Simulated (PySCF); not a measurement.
C₇H₁₃OPSi

The calculation's input:

```
{"job": {"kind": "nmr", "xc": "PBE0", "basis": "pcSseg-1"}, "charge": 0, "multiplicity": 1}
C      0.971717     3.558539     0.115158
C      0.259182     2.685208    -0.290691
C     -0.590143     1.614166    -0.746232
P     -1.096569     0.494000     0.678391
C     -1.869609    -0.840247    -0.333292
Si    -2.173811    -2.437140     0.664335
C      0.573296    -0.277615     1.081900
C      1.323804    -0.742421    -0.126089
C      2.534978     0.082171    -0.481059
O      0.980865    -1.703318    -0.776039
H      1.588272     4.336591     0.453337
H     -1.515319     2.034189    -1.155824
H     -0.093785     1.029168    -1.527638
H     -1.255794    -1.056715    -1.208853
H     -2.822972    -0.435345    -0.681718
H     -3.270624    -3.162423     0.018256
H     -0.972188    -3.265414     0.694306
H     -2.562322    -2.068148     2.030478
H      1.135509     0.466791     1.648289
H      0.332152    -1.125071     1.727463
H      2.292523     1.143171    -0.478317
H      2.924498    -0.214728    -1.451947
H      3.301587    -0.088422     0.273740
```

Command:

```sh
OMP_NUM_THREADS=1 python probes_run.py task.json out
```

Geometry: GFN2-xTB.

Method: PBE0/pcSseg-1, SCF density, gas phase, non-relativistic in PySCF 2.14.0.

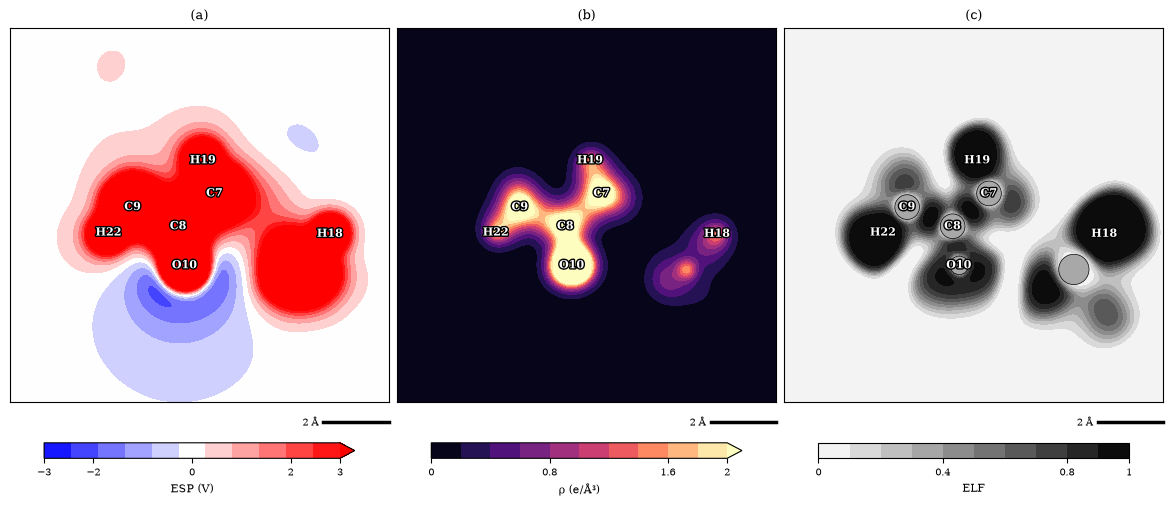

Figure 1. (a) molecular electrostatic potential; (b) electron density; (c) ELF on the plane of atoms C9, C8 and O10. Grey discs cover the atomic cores in the ELF map.

> Read the bonding off the picture.

The plane passes through C, O and H nuclei.
C–O (1.21 Å): the density is about 3.3 e/Å³ at the midpoint; the ELF peaks at about 0.85 between the atoms: a short, multiple covalent bond.
The ELF also peaks beside O10, away from the bonds: lone-pair regions.
In this plane, outside the dense part of the molecule, the potential is most negative (−2.1 V) near O10.

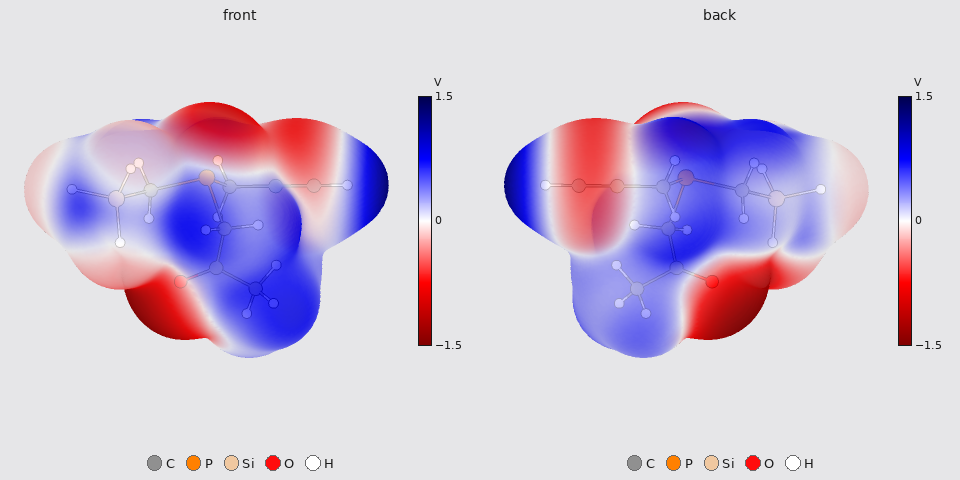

Figure 2. The molecular electrostatic potential painted on the density surface at 0.001 e/bohr³, seen from the front and from behind; red is negative and blue positive.

> Describe the electrostatic potential map.

The most negative region (about −1.4 V) lies over O10, the most positive (about +1.3 V) over H11. O10 is a likely acceptor of a hydrogen bond.

> How polar is the molecule by this calculation?

Its dipole moment is 1.72 D.

Run time: the PBE0/pcSseg-1 NMR shielding run behind this (23 atoms in its input) took 3.7 min (wall time) on one thread (processor not recorded).
